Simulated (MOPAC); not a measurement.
# PM7- run of C3H10OSi (SMILES CO[SiH](C)C)

Aim: the adiabatic ionisation energy of C3H10OSi at PM7-, from 2 runs. 

The results are computed with MOPAC 23.2.5.

10 further runs of the same task are left out: 10 set aside as unsound or not needed.

### 1 Starting point

C3H10OSi: 15 atoms, total charge 0, spin state singlet. As SMILES, `CO[SiH](C)C`. All atoms were displaced at random from a relaxed shape. The run starts from this shape.

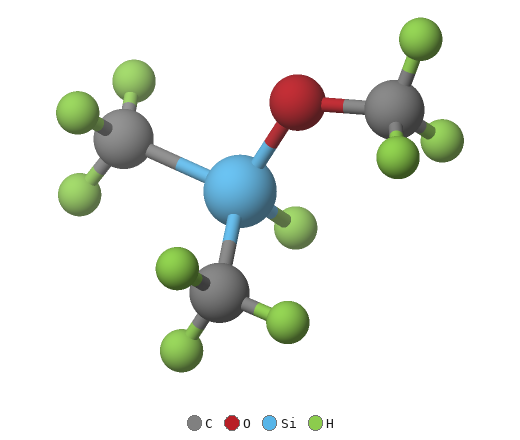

The structure, seen from a chosen angle (carbon grey, oxygen red, silicon blue, hydrogen green).

### 2 A structure relaxation at PM7-

calc.mop reads:

```
DISP CYCLES=300 PRECISE MULLIK GNORM=0.05 PM7- AUX(PRECISION=6) THREADS=1
job C3H10OSi

C     -1.021054 +1     0.018818 +1     2.085786 +1
O      0.127860 +1    -0.177126 +1     1.278290 +1
Si     0.054234 +1    -0.416827 +1    -0.337471 +1
C      1.794767 +1    -0.831929 +1    -0.854127 +1
C     -0.558459 +1     1.103511 +1    -1.222864 +1
H     -1.801862 +1    -0.728287 +1     1.895131 +1
H     -0.740690 +1    -0.028496 +1     3.128629 +1
H     -1.461246 +1     1.003238 +1     1.871575 +1
H     -0.855998 +1    -1.529986 +1    -0.645316 +1
H      2.513814 +1    -0.017445 +1    -0.681578 +1
H      1.837026 +1    -1.040819 +1    -1.954394 +1
H      2.157971 +1    -1.708364 +1    -0.365768 +1
H      0.102911 +1     1.983818 +1    -1.019119 +1
H     -0.602647 +1     0.945598 +1    -2.279818 +1
H     -1.571524 +1     1.399004 +1    -0.889568 +1
```

Started as:

```bash
mopac calc.mop
```

calc.out:

```text
MOPAC v23.2.5
PM7- CALCULATION RESULTS

 *  PM7        - The PM7 Hamiltonian to be used
 *  PRECISE    - TIGHTER CRITERIA TO BE USED
 *  THREADS=1  - MULTI-THREADING NOT USED
 *  CYCLES=    - DO A MAXIMUM OF 300 STEPS
 *  GNORM      - EXIT WHEN GRADIENT NORM DROPS BELOW 0.050
 *  AUX        - OUTPUT AUXILIARY INFORMATION
 *  DISP       - PRINT DISPERSION AND HYDROGEN BOND ENERGIES
 *  MULLIK     - THE MULLIKEN ANALYSIS TO BE PERFORMED
DISP CYCLES=300 PRECISE MULLIK GNORM=0.05 PM7- AUX(PRECISION=6) THREADS=1
 job C3H10OSi

   ATOM   CHEMICAL          X               Y               Z
  NUMBER   SYMBOL      (ANGSTROMS)     (ANGSTROMS)     (ANGSTROMS)

     1       C         -1.02105400  *   0.01881800  *   2.08578600  *
     2       O          0.12786000  *  -0.17712600  *   1.27829000  *
     3      Si          0.05423400  *  -0.41682700  *  -0.33747100  *
     4       C          1.79476700  *  -0.83192900  *  -0.85412700  *
     5       C         -0.55845900  *   1.10351100  *  -1.22286400  *
     6       H         -1.80186200  *  -0.72828700  *   1.89513100  *
     7       H         -0.74069000  *  -0.02849600  *   3.12862900  *
     8       H         -1.46124600  *   1.00323800  *   1.87157500  *
     9       H         -0.85599800  *  -1.52998600  *  -0.64531600  *
    10       H          2.51381400  *  -0.01744500  *  -0.68157800  *
    11       H          1.83702600  *  -1.04081900  *  -1.95439400  *
    12       H          2.15797100  *  -1.70836400  *  -0.36576800  *
    13       H          0.10291100  *   1.98381800  *  -1.01911900  *
    14       H         -0.60264700  *   0.94559800  *  -2.27981800  *
    15       H         -1.57152400  *   1.39900400  *  -0.88956800  *

          CARTESIAN COORDINATES

    NO.       ATOM           X           Y           Z

     1         C         -1.0211      0.0188      2.0858
     2         O          0.1279     -0.1771      1.2783
     3        Si          0.0542     -0.4168     -0.3375
     4         C          1.7948     -0.8319     -0.8541
     5         C         -0.5585      1.1035     -1.2229
     6         H         -1.8019     -0.7283      1.8951
     7         H         -0.7407     -0.0285      3.1286
     8         H         -1.4612      1.0032      1.8716
     9         H         -0.8560     -1.5300     -0.6453
    10         H          2.5138     -0.0174     -0.6816
    11         H          1.8370     -1.0408     -1.9544
    12         H          2.1580     -1.7084     -0.3658
    13         H          0.1029      1.9838     -1.0191
    14         H         -0.6026      0.9456     -2.2798
    15         H         -1.5715      1.3990     -0.8896

           Empirical Formula: C3 H10 O Si  =    15 atoms

      MOLECULAR POINT GROUP   :   C1

      RHF CALCULATION, NO. OF DOUBLY OCCUPIED LEVELS = 16

          Geometry optimization using EF

          DIAGONAL MATRIX USED AS START HESSIAN

 CYCLE:     1 TIME:   0.008 TIME LEFT:  2.00D  GRAD.:    56.388 HEAT: -87.06658
 CYCLE:     2 TIME:   0.008 TIME LEFT:  2.00D  GRAD.:    20.802 HEAT: -88.39457
 CYCLE:     3 TIME:   0.000 TIME LEFT:  2.00D  GRAD.:    33.665 HEAT: -88.44461
 CYCLE:     4 TIME:   0.000 TIME LEFT:  2.00D  GRAD.:    24.883 HEAT: -88.73587
 CYCLE:     5 TIME:   0.008 TIME LEFT:  2.00D  GRAD.:    17.004 HEAT: -88.97766
 CYCLE:     6 TIME:   0.008 TIME LEFT:  2.00D  GRAD.:     8.624 HEAT: -89.09082
 CYCLE:     7 TIME:   0.000 TIME LEFT:  2.00D  GRAD.:    11.012 HEAT: -89.13487
 CYCLE:     8 TIME:   0.000 TIME LEFT:  2.00D  GRAD.:     7.609 HEAT: -89.23154
 CYCLE:     9 TIME:   0.008 TIME LEFT:  2.00D  GRAD.:     9.147 HEAT: -89.30928
 CYCLE:    10 TIME:   0.000 TIME LEFT:  2.00D  GRAD.:     9.835 HEAT: -89.41095
 CYCLE:    11 TIME:   0.000 TIME LEFT:  2.00D  GRAD.:     7.107 HEAT: -89.54910
 CYCLE:    12 TIME:   0.008 TIME LEFT:  2.00D  GRAD.:     7.197 HEAT: -89.66307
 CYCLE:    13 TIME:   0.000 TIME LEFT:  2.00D  GRAD.:     6.564 HEAT: -89.73901
 CYCLE:    14 TIME:   0.000 TIME LEFT:  2.00D  GRAD.:     6.318 HEAT: -89.79761
 CYCLE:    15 TIME:   0.008 TIME LEFT:  2.00D  GRAD.:     5.664 HEAT: -89.88212
 CYCLE:    16 TIME:   0.000 TIME LEFT:  2.00D  GRAD.:     4.981 HEAT: -89.93584
 CYCLE:    17 TIME:   0.000 TIME LEFT:  2.00D  GRAD.:     4.801 HEAT: -89.99375
 CYCLE:    18 TIME:   0.008 TIME LEFT:  2.00D  GRAD.:     4.476 HEAT: -90.03334
 CYCLE:    19 TIME:   0.000 TIME LEFT:  2.00D  GRAD.:     3.538 HEAT: -90.06052
 CYCLE:    20 TIME:   0.008 TIME LEFT:  2.00D  GRAD.:     2.841 HEAT: -90.07819
 CYCLE:    21 TIME:   0.000 TIME LEFT:  2.00D  GRAD.:     2.737 HEAT: -90.09853
 CYCLE:    22 TIME:   0.000 TIME LEFT:  2.00D  GRAD.:     2.494 HEAT: -90.11653
 CYCLE:    23 TIME:   0.008 TIME LEFT:  2.00D  GRAD.:     1.665 HEAT: -90.12680
 CYCLE:    24 TIME:   0.000 TIME LEFT:  2.00D  GRAD.:     1.090 HEAT: -90.13068
 CYCLE:    25 TIME:   0.000 TIME LEFT:  2.00D  GRAD.:     1.007 HEAT: -90.13343
 CYCLE:    26 TIME:   0.008 TIME LEFT:  2.00D  GRAD.:     0.913 HEAT: -90.13613
 CYCLE:    27 TIME:   0.000 TIME LEFT:  2.00D  GRAD.:     0.810 HEAT: -90.13816
 CYCLE:    28 TIME:   0.000 TIME LEFT:  2.00D  GRAD.:     0.744 HEAT: -90.13936
 CYCLE:    29 TIME:   0.008 TIME LEFT:  2.00D  GRAD.:     0.790 HEAT: -90.14056
 CYCLE:    30 TIME:   0.000 TIME LEFT:  2.00D  GRAD.:     0.907 HEAT: -90.14224
 CYCLE:    31 TIME:   0.008 TIME LEFT:  2.00D  GRAD.:     0.970 HEAT: -90.14421
 CYCLE:    32 TIME:   0.000 TIME LEFT:  2.00D  GRAD.:     0.953 HEAT: -90.14614
 CYCLE:    33 TIME:   0.000 TIME LEFT:  2.00D  GRAD.:     0.948 HEAT: -90.14793
 CYCLE:    34 TIME:   0.008 TIME LEFT:  2.00D  GRAD.:     0.999 HEAT: -90.14990
 CYCLE:    35 TIME:   0.000 TIME LEFT:  2.00D  GRAD.:     1.094 HEAT: -90.15251
 CYCLE:    36 TIME:   0.000 TIME LEFT:  2.00D  GRAD.:     1.230 HEAT: -90.15602
 CYCLE:    37 TIME:   0.008 TIME LEFT:  2.00D  GRAD.:     1.389 HEAT: -90.16019
 CYCLE:    38 TIME:   0.000 TIME LEFT:  2.00D  GRAD.:     1.448 HEAT: -90.16451
 CYCLE:    39 TIME:   0.008 TIME LEFT:  2.00D  GRAD.:     1.431 HEAT: -90.17004
 CYCLE:    40 TIME:   0.000 TIME LEFT:  2.00D  GRAD.:     1.110 HEAT: -90.17283
 CYCLE:    41 TIME:   0.000 TIME LEFT:  2.00D  GRAD.:     1.384 HEAT: -90.17635
 CYCLE:    42 TIME:   0.008 TIME LEFT:  2.00D  GRAD.:     0.731 HEAT: -90.17787
 CYCLE:    43 TIME:   0.000 TIME LEFT:  2.00D  GRAD.:     0.381 HEAT: -90.17861
 CYCLE:    44 TIME:   0.000 TIME LEFT:  2.00D  GRAD.:     0.314 HEAT: -90.17922
 CYCLE:    45 TIME:   0.008 TIME LEFT:  2.00D  GRAD.:     0.327 HEAT: -90.17945
 CYCLE:    46 TIME:   0.000 TIME LEFT:  2.00D  GRAD.:     0.341 HEAT: -90.17989
 CYCLE:    47 TIME:   0.008 TIME LEFT:  2.00D  GRAD.:     0.334 HEAT: -90.18035
 CYCLE:    48 TIME:   0.000 TIME LEFT:  2.00D  GRAD.:     0.501 HEAT: -90.18134
 CYCLE:    49 TIME:   0.000 TIME LEFT:  2.00D  GRAD.:     0.456 HEAT: -90.18174
 CYCLE:    50 TIME:   0.008 TIME LEFT:  2.00D  GRAD.:     0.489 HEAT: -90.18256
 CYCLE:    51 TIME:   0.000 TIME LEFT:  2.00D  GRAD.:     0.401 HEAT: -90.18316
 CYCLE:    52 TIME:   0.000 TIME LEFT:  2.00D  GRAD.:     0.528 HEAT: -90.18373
 CYCLE:    53 TIME:   0.008 TIME LEFT:  2.00D  GRAD.:     0.358 HEAT: -90.18427
 CYCLE:    54 TIME:   0.000 TIME LEFT:  2.00D  GRAD.:     0.338 HEAT: -90.18505
 CYCLE:    55 TIME:   0.000 TIME LEFT:  2.00D  GRAD.:     0.336 HEAT: -90.18551
 CYCLE:    56 TIME:   0.008 TIME LEFT:  2.00D  GRAD.:     0.508 HEAT: -90.18599
 CYCLE:    57 TIME:   0.000 TIME LEFT:  2.00D  GRAD.:     0.294 HEAT: -90.18654
 CYCLE:    58 TIME:   0.000 TIME LEFT:  2.00D  GRAD.:     0.244 HEAT: -90.18675
 CYCLE:    59 TIME:   0.008 TIME LEFT:  2.00D  GRAD.:     0.216 HEAT: -90.18691
 CYCLE:    60 TIME:   0.000 TIME LEFT:  2.00D  GRAD.:     0.371 HEAT: -90.18694
 CYCLE:    61 TIME:   0.008 TIME LEFT:  2.00D  GRAD.:     0.225 HEAT: -90.18719
 CYCLE:    62 TIME:   0.000 TIME LEFT:  2.00D  GRAD.:     0.192 HEAT: -90.18726
 CYCLE:    63 TIME:   0.000 TIME LEFT:  2.00D  GRAD.:     0.186 HEAT: -90.18748
 CYCLE:    64 TIME:   0.008 TIME LEFT:  2.00D  GRAD.:     0.672 HEAT: -90.18757
 CYCLE:    65 TIME:   0.000 TIME LEFT:  2.00D  GRAD.:     0.296 HEAT: -90.18847
 CYCLE:    66 TIME:   0.008 TIME LEFT:  2.00D  GRAD.:     0.221 HEAT: -90.18864
 CYCLE:    67 TIME:   0.000 TIME LEFT:  2.00D  GRAD.:     0.251 HEAT: -90.18886
 CYCLE:    68 TIME:   0.000 TIME LEFT:  2.00D  GRAD.:     0.150 HEAT: -90.18901
 CYCLE:    69 TIME:   0.008 TIME LEFT:  2.00D  GRAD.:     0.136 HEAT: -90.18904
 CYCLE:    70 TIME:   0.000 TIME LEFT:  2.00D  GRAD.:     0.118 HEAT: -90.18910
 CYCLE:    71 TIME:   0.000 TIME LEFT:  2.00D  GRAD.:     0.309 HEAT: -90.18852
 CYCLE:    72 TIME:   0.008 TIME LEFT:  2.00D  GRAD.:     0.101 HEAT: -90.18918
 CYCLE:    73 TIME:   0.000 TIME LEFT:  2.00D  GRAD.:     0.102 HEAT: -90.18916
 CYCLE:    74 TIME:   0.000 TIME LEFT:  2.00D  GRAD.:     0.095 HEAT: -90.18920
 CYCLE:    75 TIME:   0.008 TIME LEFT:  2.00D  GRAD.:     0.352 HEAT: -90.18858
 CYCLE:    76 TIME:   0.000 TIME LEFT:  2.00D  GRAD.:     0.105 HEAT: -90.18927
 CYCLE:    77 TIME:   0.000 TIME LEFT:  2.00D  GRAD.:     0.091 HEAT: -90.18923
 CYCLE:    78 TIME:   0.008 TIME LEFT:  2.00D  GRAD.:     0.094 HEAT: -90.18929
 CYCLE:    79 TIME:   0.000 TIME LEFT:  2.00D  GRAD.:     0.425 HEAT: -90.18854
 CYCLE:    80 TIME:   0.008 TIME LEFT:  2.00D  GRAD.:     0.141 HEAT: -90.18938
 CYCLE:    81 TIME:   0.000 TIME LEFT:  2.00D  GRAD.:     0.118 HEAT: -90.18941
 CYCLE:    82 TIME:   0.000 TIME LEFT:  2.00D  GRAD.:     0.128 HEAT: -90.18953
 CYCLE:    83 TIME:   0.008 TIME LEFT:  2.00D  GRAD.:     0.601 HEAT: -90.18995
 CYCLE:    84 TIME:   0.000 TIME LEFT:  2.00D  GRAD.:     0.334 HEAT: -90.19053
 CYCLE:    85 TIME:   0.000 TIME LEFT:  2.00D  GRAD.:     0.213 HEAT: -90.19092
 CYCLE:    86 TIME:   0.008 TIME LEFT:  2.00D  GRAD.:     0.201 HEAT: -90.19151
 CYCLE:    87 TIME:   0.000 TIME LEFT:  2.00D  GRAD.:     0.364 HEAT: -90.19198
 CYCLE:    88 TIME:   0.000 TIME LEFT:  2.00D  GRAD.:     0.095 HEAT: -90.19215
 CYCLE:    89 TIME:   0.008 TIME LEFT:  2.00D  GRAD.:     0.053 HEAT: -90.19218
 CYCLE:    90 TIME:   0.000 TIME LEFT:  2.00D  GRAD.:     0.031 HEAT: -90.19218

     GRADIENT =  0.03133 IS LESS THAN CUTOFF =  0.05000

 -------------------------------------------------------------------------------
 DISP CYCLES=300 PRECISE MULLIK GNORM=0.05 PM7- AUX(PRECISION=6) THREADS=1
 job C3H10OSi

     GEOMETRY OPTIMISED USING EIGENVECTOR FOLLOWING (EF).
     SCF FIELD WAS ACHIEVED

                              PM7- CALCULATION

          FINAL HEAT OF FORMATION =        -90.19218 KCAL/MOL =    -377.36409 KJ/MOL

          TOTAL ENERGY            =     -20793.96191 KCAL/MOL = ELECTRONIC ENERGY + CORE-CORE REPULSION
          ENERGY OF ATOMS         =      20703.76973 KCAL/MOL
                              SUM =        -90.19218 KCAL/MOL
          DISPERSION ENERGY       =          0.00000 KCAL/MOL
                              SUM =        -90.19218 KCAL/MOL = FINAL HEAT OF FORMATION

          TOTAL ENERGY            =       -901.71153 EV
          ELECTRONIC ENERGY       =      -3354.35586 EV
          CORE-CORE REPULSION     =       2452.64432 EV
          COSMO AREA              =        139.45 SQUARE ANGSTROMS
          COSMO VOLUME            =        131.09 CUBIC ANGSTROMS

          GRADIENT NORM           =          0.03133          =       0.00809 PER ATOM
          IONIZATION POTENTIAL    =         10.354271 EV
          HOMO LUMO ENERGIES (EV) =        -10.354  1.203
          NO. OF FILLED LEVELS    =         16
          MOLECULAR WEIGHT        =         90.1969         POINT GROUP:  C1

          MOLECULAR DIMENSIONS (Angstroms)

            Atom       Atom       Distance
            H    11    H     7     5.61638
            H    15    H    12     4.68833
            H     9    H    13     3.26792

          SCF CALCULATIONS        =         95

          WALL-CLOCK TIME         =      0.273 SECONDS
          COMPUTATION TIME        =      0.190 SECONDS

   ATOM   CHEMICAL          X               Y               Z
  NUMBER   SYMBOL      (ANGSTROMS)     (ANGSTROMS)     (ANGSTROMS)

     1       C         -0.96550730  *   0.01104466  *   2.15078695  *
     2       O          0.04197736  *  -0.20576310  *   1.20551960  *
     3      Si          0.00215980  *  -0.42011428  *  -0.38907132  *
     4       C          1.76877238  *  -0.82893784  *  -0.80124871  *
     5       C         -0.54390420  *   1.12422026  *  -1.28539717  *
     6       H         -1.66644138  *  -0.83586548  *   2.19657995  *
     7       H         -0.41507140  *   0.08609204  *   3.10601463  *
     8       H         -1.50218922  *   0.95261476  *   1.96211561  *
     9       H         -0.87264038  *  -1.51346597  *  -0.79438041  *
    10       H          2.43165432  *  -0.00399543  *  -0.47351981  *
    11       H          1.93590562  *  -0.98865023  *  -1.88012066  *
    12       H          2.10035047  *  -1.74152238  *  -0.27035955  *
    13       H          0.06965955  *   1.98586384  *  -0.95976263  *
    14       H         -0.43996433  *   1.04120677  *  -2.38104581  *
    15       H         -1.59870611  *   1.37245076  *  -1.07448721  *

                             CARTESIAN COORDINATES

   1    C       -0.965507298     0.011044658     2.150786955
   2    O        0.041977365    -0.205763103     1.205519595
   3   Si        0.002159800    -0.420114280    -0.389071320
   4    C        1.768772381    -0.828937838    -0.801248710
   5    C       -0.543904197     1.124220265    -1.285397173
   6    H       -1.666441381    -0.835865480     2.196579946
   7    H       -0.415071399     0.086092038     3.106014629
   8    H       -1.502189223     0.952614759     1.962115608
   9    H       -0.872640379    -1.513465972    -0.794380411
  10    H        2.431654323    -0.003995435    -0.473519814
  11    H        1.935905620    -0.988650228    -1.880120664
  12    H        2.100350473    -1.741522376    -0.270359548
  13    H        0.069659554     1.985863838    -0.959762634
  14    H       -0.439964330     1.041206773    -2.381045809
  15    H       -1.598706112     1.372450763    -1.074487213

           Empirical Formula: C3 H10 O Si  =    15 atoms

      MOLECULAR POINT GROUP   :   C1

                  EIGENVALUES
 -29.58943 -25.79385 -24.09168 -23.84420 -16.77171 -15.63768 -15.35311 -14.46897
 -14.12981 -13.47405 -13.39382 -13.24164 -11.86032 -11.63660 -10.73053 -10.35427
   1.20281   1.87217   2.58135   4.31026   5.66482   5.67071   5.88276   5.91493
   5.97831   5.99825   6.19261   7.04770   7.10122   8.12407  23.71073  23.99347
  24.31429  24.85867  25.55209

              NET ATOMIC CHARGES AND DIPOLE CONTRIBUTIONS

  ATOM NO.   TYPE          CHARGE      No. of ELECS.   s-Pop       p-Pop       d-Pop
    1          C          -0.074077        4.0741     1.07191     3.00217
    2          O          -0.570817        6.5708     1.72850     4.84232
    3         Si           0.326356        3.6736     0.81707     2.57902     0.27755
    4          C          -0.541276        4.5413     1.04322     3.49806
    5          C          -0.566155        4.5662     1.04509     3.52106
    6          H           0.114148        0.8859     0.88585
    7          H           0.133095        0.8669     0.86691
    8          H           0.112664        0.8873     0.88734
    9          H           0.075216        0.9248     0.92478
   10          H           0.169713        0.8303     0.83029
   11          H           0.162474        0.8375     0.83753
   12          H           0.168742        0.8313     0.83126
   13          H           0.166542        0.8335     0.83346
   14          H           0.163427        0.8366     0.83657
   15          H           0.159947        0.8401     0.84005
 DIPOLE           X         Y         Z       TOTAL
 POINT-CHG.    -1.517    -0.161    -0.672     1.667
 HYBRID         0.603     0.691     0.430     1.013
 SUM           -0.915     0.530    -0.242     1.085

          ATOMIC ORBITAL ELECTRON POPULATIONS

     Atom    s        px        py        pz      x^2-y^2     xz        z^2       yz        xy
    1  C   1.07191   0.96055   1.10693   0.93468
    2  O   1.72850   1.53553   1.88281   1.42397
    3 Si   0.81707   0.97651   0.98546   0.61705   0.03491   0.05183   0.07917   0.06257   0.04907
    4  C   1.04322   1.16231   1.17690   1.15885
    5  C   1.04509   1.17020   1.18124   1.16962
    6  H   0.88585
    7  H   0.86691
    8  H   0.88734
    9  H   0.92478
   10  H   0.83029
   11  H   0.83753
   12  H   0.83126
   13  H   0.83346
   14  H   0.83657
   15  H   0.84005

           MULLIKEN POPULATION ANALYSIS

        MULLIKEN POPULATIONS AND CHARGES

      NO.  ATOM   POPULATION      CHARGE
        1    C     4.210807     -0.210807
        2    O     6.704742     -0.704742
        3   Si     2.962492      1.037508
        4    C     4.863136     -0.863136
        5    C     4.891453     -0.891453
        6    H     0.848947      0.151053
        7    H     0.823956      0.176044
        8    H     0.850840      0.149160
        9    H     0.961040      0.038960
       10    H     0.809469      0.190531
       11    H     0.816031      0.183969
       12    H     0.810157      0.189843
       13    H     0.812642      0.187358
       14    H     0.814389      0.185611
       15    H     0.819898      0.180102

 *                    *
 * JOB ENDED NORMALLY *
 *                    *

 TOTAL JOB TIME:             0.27 SECONDS

 == MOPAC DONE ==
```

It took 0.3 s on 1 thread of AMD EPYC 9R45 (Zen 5), shared host.

Steps, from the record of the run:

| step | energy from the first frame kept (eV) | largest force (eV/Å) |
| --- | --- | --- |
| 0 | 0.0000 | 1.1781 |
| 4 | -0.0829 | 0.4268 |
| 8 | -0.0973 | 0.2184 |
| 12 | -0.1159 | 0.1250 |
| 16 | -0.1269 | 0.0848 |
| 20 | -0.1315 | 0.0468 |
| 24 | -0.1330 | 0.0179 |
| 28 | -0.1333 | 0.0140 |
| 32 | -0.1336 | 0.0221 |
| 36 | -0.1342 | 0.0231 |
| 40 | -0.1349 | 0.0300 |
| 44 | -0.1350 | 0.0067 |
| 48 | -0.1351 | 0.0096 |
| 52 | -0.1352 | 0.0075 |
| 56 | -0.1353 | 0.0061 |
| 60 | -0.1353 | 0.0051 |
| 64 | -0.1354 | 0.0064 |
| 68 | -0.1354 | 0.0030 |
| 72 | -0.1354 | 0.0026 |
| 76 | -0.1354 | 0.0019 |
| 80 | -0.1354 | 0.0030 |
| 84 | -0.1355 | 0.0047 |
| 88 | -0.1355 | 0.0009 |
| 89 | -0.1355 | 0.0006 |

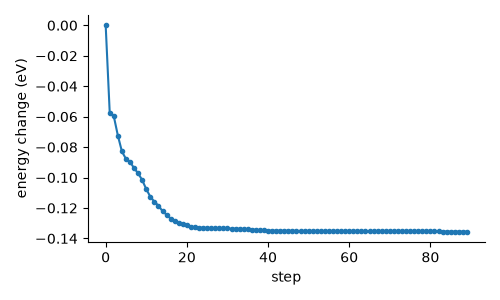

Energy along the run.

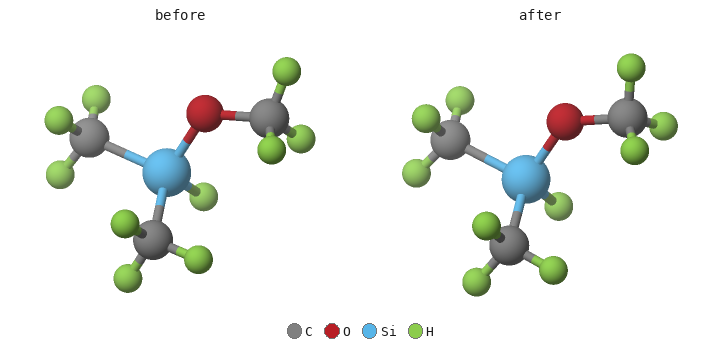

Before and after, at one scale.

After the run. Bond lengths: C1–O2 1.398 Å, O2–Si3 1.609 Å, Si3–C4 1.860 Å, Si3–C5 1.867 Å, C1–H6 1.100 Å, C1–H7 1.105 Å, C1–H8 1.100 Å, Si3–H9 1.458 Å, C4–H10 1.108 Å, C4–H11 1.103 Å, C4–H12 1.107 Å, C5–H13 1.107 Å, C5–H14 1.104 Å, C5–H15 1.104 Å. Some angles: C1–O2–Si3 132.3°, O2–Si3–C4 103.0°, O2–Si3–C5 111.9°, C4–Si3–C5 110.7°, O2–C1–H6 111.6°, O2–C1–H7 103.6°, O2–C1–H8 111.6°, O2–Si3–H9 113.0°, C4–Si3–H9 110.1°, C5–Si3–H9 108.1°.

(Continued in part 2 of 2.)
